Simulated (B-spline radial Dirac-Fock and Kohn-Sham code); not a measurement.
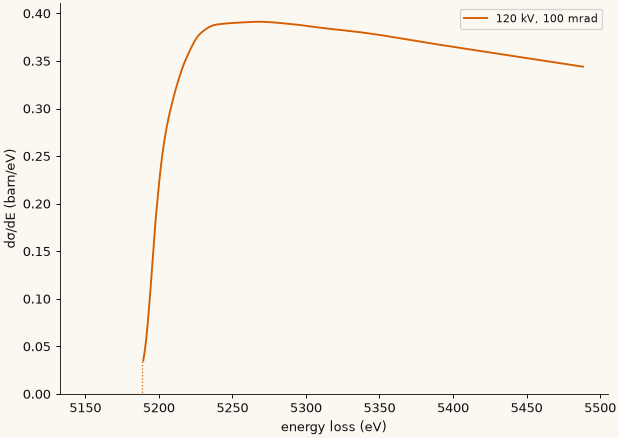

Fig. 1. Energy-differential cross section of an inner-shell edge in electron energy loss, for the beam voltage and collection angle in the key. System: the lawrencium atom, M4 (3d3/2) edge at 5188.4 eV (a computed orbital energy). The calculation used the first Born approximation on oscillator strengths in a Dirac–Hartree–Slater potential with a Latter tail, continuum alone (no white lines or fine structure) (a B-spline radial atomic code).

The spectrum shows a delayed maximum about 80 eV above the edge: 0.035 b/eV just above threshold, 0.39 b/eV at most and 0.34 b/eV 300 eV higher, for 120 kV, 100 mrad. Integrated over the first 100 eV that is 33.9 b.
